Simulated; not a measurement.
**Frequency calculation, with input and output: SiHF**

- system: SiHF
- method: wB97X-V/def2-TZVP, RKS

The geometry was optimised with wB97X-V/def2-TZVP. Figures and captions count atoms from 1; the log counts them from 0 in places.

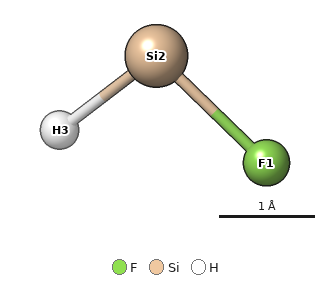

Fig. 1: The structure (ball-and-stick view, seen at a tilt; atoms are numbered from 1 in the order of the input). Bond lengths as drawn: F–Si 1.62 Å and H–Si 1.53 Å.

**Key numbers**

| quantity | value |
| --- | --- |
| outcome | converged |
| total energy | −389.901393 hartree |
| basis functions | 74 |
| largest force | 0.002 eV/Å |
| zero-point energy | 0.008539 hartree |
| dipole moment | 0.98 D |
| wavenumbers, lowest and highest | 852 and 2015 cm⁻¹ |
| hardware | 1 thread of Arm Neoverse V1, 112 GiB of memory available, shared host |
| wall time | 26 s |
| peak memory | 0.13 GiB |

**Input**
```yaml
crystal:
  periodic: [false, false, false]
  atoms:
    - {symbol: F, position_ang: [-1.091241, 0.023503, -0.602978]}
    - {symbol: Si, position_ang: [0.189749, 0.627327, 0.175206]}
    - {symbol: H, position_ang: [0.890492, -0.715630, 0.414572]}
basis:
  gaussian:
    orbitals: def2-TZVP
magnetization:
  spin_polarized: false
  initial_magnetization: 0
hamiltonian:
  xc: {name: wB97X-V}
phonons:
  temperatures: {t_min: 298.15, t_max: 298.15, t_step: 1}
```

Launched with:
```bash
dft run molecule.yaml --threads 1 --pin off --max-ram 3480MiB --events-out events.jsonl --progress --plain --runs-dir runs
```

**What the program printed**
```
Functional definition: wB97X-V
  name "wB97X-V"
  parameter omega = 0.3/bohr
  parameter cx = 0.167
  parameter cx1 = 0.603
  parameter cx2 = 1.194
  parameter css0 = 0.556
  parameter css1 = -0.257
  parameter cos0 = 1.219
  parameter cos1 = -1.850
  parameter b = 6.0
  parameter c = 0.01
  exchange = spin_sum(e_x_unif_sr(omega)*poly(b97_u_x, 1 - cx, cx1, cx2)) + cx*exact_x_sr(omega) + exact_x_lr(omega)
  correlation = spin_sum(e_c_pw_same_spin*poly(b97_u_same, css0, css1))
      + integral(e_c_pw_opposite_spin*poly(b97_u_opposite, cos0, cos1)) + vv10(b, c)
452 factors; their error is unknown
117 factors; integrals over basis functions are off by at most 1.9e-5 eV
mean field evaluation 1: about -10608.1092 eV, gradient 3.2e1 eV
mean field evaluation 2: about -10607.4947 eV, gradient 4.2e1 eV
mean field evaluation 4: about -10609.7271 eV, gradient 2.8e-1 eV
mean field evaluation 8: about -10609.7574 eV, gradient 5.6e-3 eV
mean field -10609.75741761 eV, -389.9013935453 hartree, gradient 8.4e-5 eV, S^2 0.000000; 0 other end points of the search recorded, 0 dependent functions left out
the calculation of the forces begins
reference -10609.75741625 eV, -389.9013934954 hartree; 12, 12 occupied and 62, 62 virtual orbitals, 452 factors
these checks for a lower state are left out or cut short: stability, starts, cluster_reference, orbital_swaps, neighbouring_geometries, increment
452 factors; their error is unknown
117 factors; integrals over basis functions are off by at most 1.9e-5 eV
mean field evaluation 16: about -10609.7573 eV, gradient 1.4e-1 eV
mean field -10609.75733657 eV, -389.9013905673 hartree, gradient 2.1e-6 eV, S^2 0.000000; 0 other end points of the search recorded, 0 dependent functions left out
the calculation of the forces begins
reference -10609.75733522 eV, -389.9013905174 hartree; 12, 12 occupied and 62, 62 virtual orbitals, 452 factors
these checks for a lower state are left out or cut short: stability, starts, cluster_reference, orbital_swaps, neighbouring_geometries, increment
452 factors; their error is unknown
117 factors; integrals over basis functions are off by at most 1.9e-5 eV
mean field -10609.75732814 eV, -389.9013902574 hartree, gradient 1.5e-6 eV, S^2 0.000000; 0 other end points of the search recorded, 0 dependent functions left out
the calculation of the forces begins
reference -10609.75732678 eV, -389.9013902075 hartree; 12, 12 occupied and 62, 62 virtual orbitals, 452 factors
these checks for a lower state are left out or cut short: stability, starts, cluster_reference, orbital_swaps, neighbouring_geometries, increment
452 factors; their error is unknown
117 factors; integrals over basis functions are off by at most 1.9e-5 eV
mean field evaluation 32: about -10609.7574 eV, gradient 7.2e-5 eV
mean field -10609.75740890 eV, -389.9013932253 hartree, gradient 1.3e-6 eV, S^2 0.000000; 0 other end points of the search recorded, 0 dependent functions left out
the calculation of the forces begins
reference -10609.75740754 eV, -389.9013931754 hartree; 12, 12 occupied and 62, 62 virtual orbitals, 452 factors
these checks for a lower state are left out or cut short: stability, starts, cluster_reference, orbital_swaps, neighbouring_geometries, increment
452 factors; their error is unknown
117 factors; integrals over basis functions are off by at most 1.9e-5 eV
mean field -10609.75740840 eV, -389.9013932070 hartree, gradient 2.0e-6 eV, S^2 0.000000; 0 other end points of the search recorded, 0 dependent functions left out
the calculation of the forces begins
reference -10609.75740705 eV, -389.9013931571 hartree; 12, 12 occupied and 62, 62 virtual orbitals, 452 factors
these checks for a lower state are left out or cut short: stability, starts, cluster_reference, orbital_swaps, neighbouring_geometries, increment
452 factors; their error is unknown
117 factors; integrals over basis functions are off by at most 1.9e-5 eV
mean field -10609.75732607 eV, -389.9013901813 hartree, gradient 1.4e-6 eV, S^2 0.000000; 0 other end points of the search recorded, 0 dependent functions left out
the calculation of the forces begins
reference -10609.75732471 eV, -389.9013901314 hartree; 12, 12 occupied and 62, 62 virtual orbitals, 452 factors
these checks for a lower state are left out or cut short: stability, starts, cluster_reference, orbital_swaps, neighbouring_geometries, increment
452 factors; their error is unknown
117 factors; integrals over basis functions are off by at most 1.9e-5 eV
mean field -10609.75733020 eV, -389.9013903332 hartree, gradient 3.0e-6 eV, S^2 0.000000; 0 other end points of the search recorded, 0 dependent functions left out
the calculation of the forces begins
reference -10609.75732885 eV, -389.9013902833 hartree; 12, 12 occupied and 62, 62 virtual orbitals, 452 factors
these checks for a lower state are left out or cut short: stability, starts, cluster_reference, orbital_swaps, neighbouring_geometries, increment
452 factors; their error is unknown
117 factors; integrals over basis functions are off by at most 1.9e-5 eV
mean field -10609.75738552 eV, -389.9013923662 hartree, gradient 1.1e-6 eV, S^2 0.000000; 0 other end points of the search recorded, 0 dependent functions left out
the calculation of the forces begins
reference -10609.75738417 eV, -389.9013923163 hartree; 12, 12 occupied and 62, 62 virtual orbitals, 452 factors
these checks for a lower state are left out or cut short: stability, starts, cluster_reference, orbital_swaps, neighbouring_geometries, increment
452 factors; their error is unknown
117 factors; integrals over basis functions are off by at most 1.9e-5 eV
mean field evaluation 64: about -10609.7276 eV, gradient 1.4e-1 eV
mean field -10609.75738673 eV, -389.9013924106 hartree, gradient 5.5e-7 eV, S^2 0.000000; 0 other end points of the search recorded, 0 dependent functions left out
the calculation of the forces begins
reference -10609.75738537 eV, -389.9013923607 hartree; 12, 12 occupied and 62, 62 virtual orbitals, 452 factors
these checks for a lower state are left out or cut short: stability, starts, cluster_reference, orbital_swaps, neighbouring_geometries, increment
452 factors; their error is unknown
117 factors; integrals over basis functions are off by at most 1.9e-5 eV
mean field -10609.75739912 eV, -389.9013928657 hartree, gradient 1.7e-6 eV, S^2 0.000000; 0 other end points of the search recorded, 0 dependent functions left out
the calculation of the forces begins
reference -10609.75739776 eV, -389.9013928158 hartree; 12, 12 occupied and 62, 62 virtual orbitals, 452 factors
these checks for a lower state are left out or cut short: stability, starts, cluster_reference, orbital_swaps, neighbouring_geometries, increment
452 factors; their error is unknown
117 factors; integrals over basis functions are off by at most 1.9e-5 eV
mean field -10609.75740344 eV, -389.9013930244 hartree, gradient 1.8e-6 eV, S^2 0.000000; 0 other end points of the search recorded, 0 dependent functions left out
the calculation of the forces begins
reference -10609.75740208 eV, -389.9013929745 hartree; 12, 12 occupied and 62, 62 virtual orbitals, 452 factors
these checks for a lower state are left out or cut short: stability, starts, cluster_reference, orbital_swaps, neighbouring_geometries, increment
452 factors; their error is unknown
117 factors; integrals over basis functions are off by at most 1.9e-5 eV
mean field -10609.75739939 eV, -389.9013928757 hartree, gradient 2.2e-6 eV, S^2 0.000000; 0 other end points of the search recorded, 0 dependent functions left out
the calculation of the forces begins
reference -10609.75739803 eV, -389.9013928258 hartree; 12, 12 occupied and 62, 62 virtual orbitals, 452 factors
these checks for a lower state are left out or cut short: stability, starts, cluster_reference, orbital_swaps, neighbouring_geometries, increment
452 factors; their error is unknown
117 factors; integrals over basis functions are off by at most 1.9e-5 eV
mean field evaluation 96: about -10609.7574 eV, gradient 1.6e-6 eV
mean field -10609.75739866 eV, -389.9013928489 hartree, gradient 1.5e-6 eV, S^2 0.000000; 0 other end points of the search recorded, 0 dependent functions left out
the calculation of the forces begins
reference -10609.75739730 eV, -389.9013927990 hartree; 12, 12 occupied and 62, 62 virtual orbitals, 452 factors
Total energy: -10609.75741625 eV, -389.9013934954 hartree
Atom 0 at    -1.091241     0.023503    -0.602978 Å, force     0.001594    -0.000150     0.000868 eV/Å
Atom 1 at     0.189749     0.627327     0.175206 Å, force    -0.000847     0.000337    -0.000432 eV/Å
Atom 2 at     0.890492    -0.715630     0.414572 Å, force    -0.000747    -0.000187    -0.000435 eV/Å
Dipole moment:     0.175639     0.030833     0.100913 e Å
Vibrations: 851.58 881.39 2015.33 cm⁻¹, zero-point energy 0.232365 eV
```

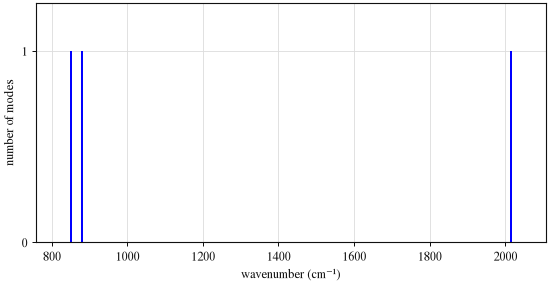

Fig. 2: Harmonic vibrational wavenumbers from the force constants; neighbouring modes closer than 5 cm⁻¹ are counted in one stick. 3 modes from 852 to 2015 cm⁻¹, none imaginary.

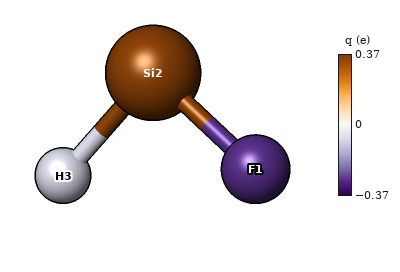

Fig. 3: Mulliken charges, as the colour of each atom (ball-and-stick view, seen at a tilt; atoms are numbered from 1 in the order of the input). By element: F −0.28, Si +0.35 and H −0.07 e.
